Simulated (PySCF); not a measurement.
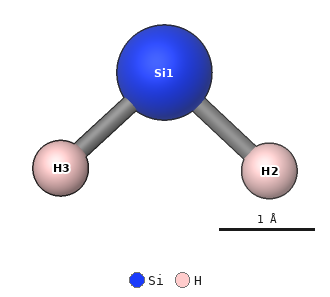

*The structure as given in the input (ball-and-stick view, seen on its broad side; atoms are numbered from 1 in the order of the input).*

Bond lengths as drawn: H–Si 1.51 Å.

**Geometry relaxation, with input and output: SiH2**

The run: geometry relaxation of SiH2. Method and program: PBE0/def2-TZVP, RKS, dispersion D4 (PySCF 2.14.0).

The atoms were displaced at random from an optimised geometry. Figures and captions count atoms from 1; the log counts them from 0 in places.

The input (run.py)
```python
# [SiH2]
from pyscf import gto, dft
from pyscf.geomopt.geometric_solver import kernel as optimise

mol = gto.M(
    atom='start.xyz',
    max_memory=1860,
    basis='def2-tzvp',
    verbose=3,
)

mf = dft.RKS(mol)
mf.xc = 'pbe0'
mf = mf.density_fit(auxbasis='def2-universal-jkfit')
mf.disp = 'd4'
mf.max_cycle = 100
mf.conv_tol = 1e-09
mf.grids.level = 4
converged, mol_eq = optimise(mf, maxsteps=100)
print('converged:', converged)
print(mol_eq.tostring())

mf.reset(mol_eq)
mol = mol_eq
mf.kernel()
etot = mf.e_tot
print('E(%s) = %.9f' % ('PBE0', etot))
```

File start.xyz
```
3
H2Si
Si    -0.469307     0.488877    -0.231227
H      0.827537     0.618809     0.539951
H     -0.412337    -1.016738    -0.297216
```

Hardware: 1 thread of Arm Neoverse V2, 24 GiB of memory available, shared host.

Launch command:
```bash
OMP_NUM_THREADS=1 python run.py
```

What the program printed
```
#|     Arguments passed to driver run_optimizer():      |#
customengine              <pyscf.geomopt.geometric_solver.PySCFEngine object>
maxiter                   100
----------------------------------------------------------
Custom engine selected.
Bonds will be generated from interatomic distances less than 1.20 times sum of covalent radii
9 internal coordinates being used (instead of 9 Cartesians)
Internal coordinate system (atoms numbered from 1):
Distance 1-2
Distance 1-3
Angle 2-1-3
Translation-X 1-3
Translation-Y 1-3
Translation-Z 1-3
Rotation-A 1-3
Rotation-B 1-3
Rotation-C 1-3
<class 'geometric.internal.Distance'> : 2
<class 'geometric.internal.Angle'> : 1
<class 'geometric.internal.TranslationX'> : 1
<class 'geometric.internal.TranslationY'> : 1
<class 'geometric.internal.TranslationZ'> : 1
<class 'geometric.internal.RotationA'> : 1
<class 'geometric.internal.RotationB'> : 1
<class 'geometric.internal.RotationC'> : 1
> ===== Optimization Info: ====
> Job type: Energy minimization
> Maximum number of optimization cycles: 100
> Initial / maximum trust radius (Angstrom): 0.100 / 0.300
> Convergence Criteria:
> Will converge when all 5 criteria are reached:
>  |Delta-E| < 1.00e-06
>  RMS-Grad  < 3.00e-04
>  Max-Grad  < 4.50e-04
>  RMS-Disp  < 1.20e-03
>  Max-Disp  < 1.80e-03
> === End Optimization Info ===

Geometry optimization cycle 1
Cartesian coordinates (Angstrom)
 Atom        New coordinates             dX        dY        dZ
  Si  -0.469307   0.488877  -0.231227    0.000000  0.000000  0.000000
   H   0.827537   0.618809   0.539951    0.000000  0.000000  0.000000
   H  -0.412337  -1.016738  -0.297216    0.000000  0.000000  0.000000

WARN: Mole.unit (angstrom) is changed to Bohr

converged SCF energy = -290.48647222006
--------------- DFRKS_Scanner gradients ---------------
         x                y                z
0 Si     0.0055966894    -0.0075764462     0.0027905399
1 H    -0.0029041138     0.0026171527    -0.0015347871
2 H    -0.0026925266     0.0049592919    -0.0012556132
----------------------------------------------
cycle 1: E = -290.48647222  dE = -290.486  norm(grad) = 0.0121479
Step    0 : Gradient = 7.014e-03/9.824e-03 (rms/max) Energy = -290.4864722201
Hessian Eigenvalues: 5.00000e-02 5.00000e-02 5.00000e-02 ... 1.60000e-01 1.62449e-01 1.65096e-01

Geometry optimization cycle 2
Cartesian coordinates (Angstrom)
 Atom        New coordinates             dX        dY        dZ
  Si  -0.484498   0.507199  -0.238951   -0.015191  0.018322 -0.007724
   H   0.824568   0.597291   0.536782   -0.002969 -0.021518 -0.003169
   H  -0.394179  -1.013541  -0.286328    0.018158  0.003197  0.010888
converged SCF energy = -290.486813613742
--------------- DFRKS_Scanner gradients ---------------
         x                y                z
0 Si     0.0005256018    -0.0005811013     0.0002707522
1 H    -0.0003424640     0.0001599794    -0.0001907884
2 H    -0.0001831253     0.0004209529    -0.0000798798
----------------------------------------------
cycle 2: E = -290.486813614  dE = -0.000341394  norm(grad) = 0.00104098
Step    1 : Displace = 2.285e-02/2.502e-02 (rms/max) Trust = 1.000e-01 (=) Grad = 6.010e-04/8.290e-04 (rms/max) E (change) = -290.4868136137 (-3.414e-04) Quality = 1.072
Hessian Eigenvalues: 5.00000e-02 5.00000e-02 5.00000e-02 ... 1.48980e-01 1.62375e-01 1.64174e-01

Geometry optimization cycle 3
Cartesian coordinates (Angstrom)
 Atom        New coordinates             dX        dY        dZ
  Si  -0.485762   0.508555  -0.239606   -0.001264  0.001357 -0.000655
   H   0.824680   0.595972   0.536760    0.000112 -0.001319 -0.000023
   H  -0.393027  -1.013573  -0.285653    0.001152 -0.000032  0.000675
converged SCF energy = -290.486815679666
--------------- DFRKS_Scanner gradients ---------------
         x                y                z
0 Si     0.0000089129    -0.0000135810     0.0000044162
1 H    -0.0000080898    -0.0000007147    -0.0000047811
2 H    -0.0000008154     0.0000141174     0.0000004430
----------------------------------------------
cycle 3: E = -290.48681568  dE = -2.06592e-06  norm(grad) = 2.39241e-05
Step    2 : Displace = 1.571e-03/1.965e-03 (rms/max) Trust = 1.414e-01 (+) Grad = 1.381e-05/1.683e-05 (rms/max) E (change) = -290.4868156797 (-2.066e-06) Quality = 1.015
Hessian Eigenvalues: 5.00000e-02 5.00000e-02 5.00000e-02 ... 1.46966e-01 1.62211e-01 1.64005e-01

Geometry optimization cycle 4
Cartesian coordinates (Angstrom)
 Atom        New coordinates             dX        dY        dZ
  Si  -0.485773   0.508574  -0.239612   -0.000011  0.000019 -0.000006
   H   0.824698   0.595988   0.536770    0.000018  0.000016  0.000010
   H  -0.393035  -1.013602  -0.285660   -0.000007 -0.000029 -0.000007
converged SCF energy = -290.486815680597
--------------- DFRKS_Scanner gradients ---------------
         x                y                z
0 Si     0.0000002235    -0.0000007889     0.0000001506
1 H    -0.0000000505     0.0000000228    -0.0000000045
2 H    -0.0000001654     0.0000005878    -0.0000000679
----------------------------------------------
cycle 4: E = -290.486815681  dE = -9.31152e-10  norm(grad) = 1.03713e-06
```

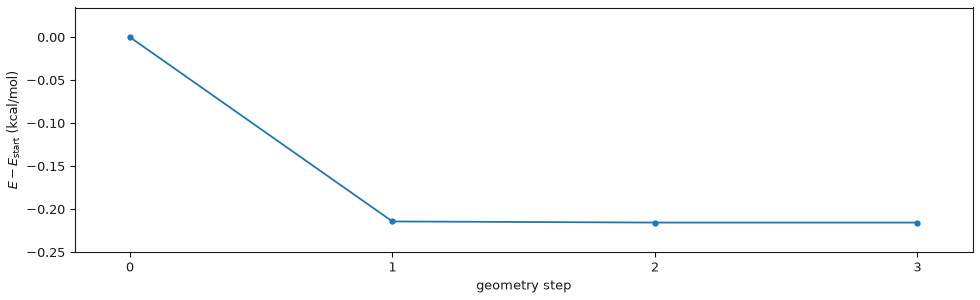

*Progress of the relaxation, step by step (steps are counted from 0).*

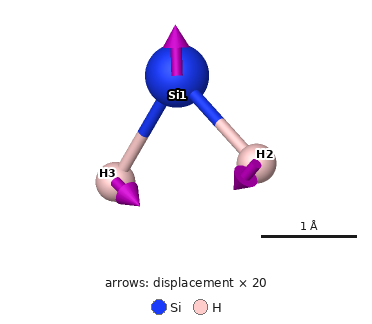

*The starting structure with the displacements as pink arrows, magnified 20 times (ball-and-stick view, seen at a tilt). The two geometries are laid on each other by the best rigid fit.*

Over 3 geometry steps the energy falls by 0.22 kcal/mol. Largest force component: 0.39 eV/Å at the start, under 0.0001 eV/Å at the end. Si1 moves most after the best rigid fit: 0.027 Å. Largest moves by element: Si 0.027 Å, H 0.023 Å. Distances before and after: Si1–H2 1.514 → 1.526 Å. Among the angles that change: H2–Si1–H3 94.3° → 91.2°. (Atoms are counted from 1 in the order of the input.)

```
Step    3 : Displace = 2.666e-05/3.227e-05 (rms/max) Trust = 2.000e-01 (+) Grad = 5.988e-07/8.337e-07 (rms/max) E (change) = -290.4868156806 (-9.312e-10) Quality = 0.987
Hessian Eigenvalues: 5.00000e-02 5.00000e-02 5.00000e-02 ... 1.46966e-01 1.62211e-01 1.64005e-01
Converged! =D

converged: True
Si         -0.48577266        0.50857449       -0.23961229
H           0.82469824        0.59598753        0.53677028
H          -0.39303482       -1.01360241       -0.28565982
converged SCF energy = -290.486815680601
E(PBE0) = -290.486815681
```

Trajectory as extended XYZ (Å, eV, eV/Å), 4 frames, from step=0 to step=3
```
3
Properties=species:S:1:pos:R:3:forces:R:3 step=0 energy=-7904.53959
Si   -0.4693    0.4889   -0.2312   -0.2878   0.3896  -0.1435
H     0.8275    0.6188    0.5400    0.1493  -0.1346   0.0789
H    -0.4123   -1.0167   -0.2972    0.1385  -0.2550   0.0646
3
Properties=species:S:1:pos:R:3:forces:R:3 step=1 energy=-7904.54888
Si   -0.4845    0.5072   -0.2390   -0.0270   0.0299  -0.0139
H     0.8246    0.5973    0.5368    0.0176  -0.0082   0.0098
H    -0.3942   -1.0135   -0.2863    0.0094  -0.0216   0.0041
3
Properties=species:S:1:pos:R:3:forces:R:3 step=2 energy=-7904.54894
Si   -0.4858    0.5086   -0.2396   -0.0005   0.0007  -0.0002
H     0.8247    0.5960    0.5368    0.0004   0.0000   0.0002
H    -0.3930   -1.0136   -0.2857    0.0000  -0.0007   0.0000
3
Properties=species:S:1:pos:R:3:forces:R:3 step=3 energy=-7904.54894
Si   -0.4858    0.5086   -0.2396    0.0000   0.0000   0.0000
H     0.8247    0.5960    0.5368    0.0000   0.0000   0.0000
H    -0.3930   -1.0136   -0.2857    0.0000   0.0000   0.0000
```

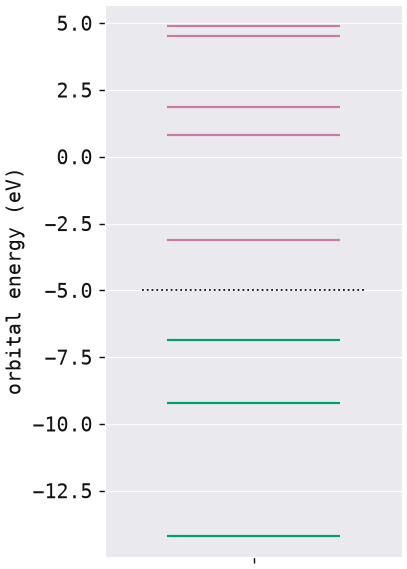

*Orbital energies near the frontier; the dotted line parts filled from empty levels, and levels within 0.02 eV of each other stand side by side.*

Highest filled −6.87 eV, lowest empty −3.10 eV, 3.77 eV apart.

Key numbers

```json
{"quantity": "outcome", "value": "converged"}
{"quantity": "total energy", "value": "−290.486816 hartree"}
{"quantity": "dispersion energy", "value": "−0.000677 hartree"}
{"quantity": "basis functions", "value": "49"}
{"quantity": "HOMO", "value": "−6.87 eV"}
{"quantity": "LUMO", "value": "−3.10 eV"}
{"quantity": "dipole moment", "value": "0.17 D"}
{"quantity": "wall time", "value": "6.6 s"}
{"quantity": "peak memory", "value": "0.48 GiB"}
```
